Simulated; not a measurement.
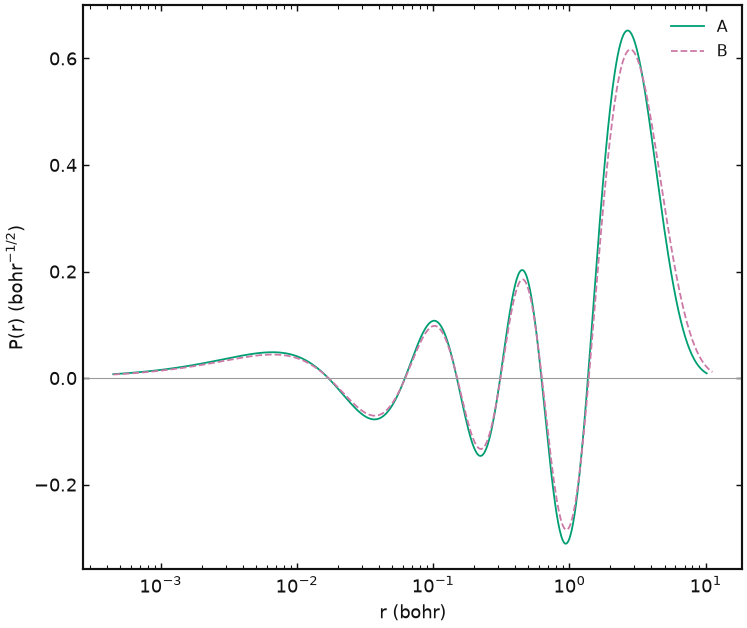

Two nuclei with the same 112 electrons, [Rn] 5f14 6d10 7s2, were computed: Cn; Z = 112.5 with 112 electrons. Method: non-relativistic Kohn-Sham, PBE, spin-polarised, spherical densities, point nucleus; computed with the in-house radial solver.

The plot shows P(r) = r R(r) of the 7s up orbital in both runs.

Assign A and B.

Answer. A is Z = 112.5 with 112 electrons (⟨r⟩ = 3.14 bohr, eigenvalue −8.58 eV); B is Cn (⟨r⟩ = 3.40 bohr, eigenvalue −4.85 eV). The larger nuclear charge pulls the orbital in.

Of two timed runs behind this, the shorter needed 0.29 s of wall time and the longer 0.31 s, on one thread (processor not recorded).
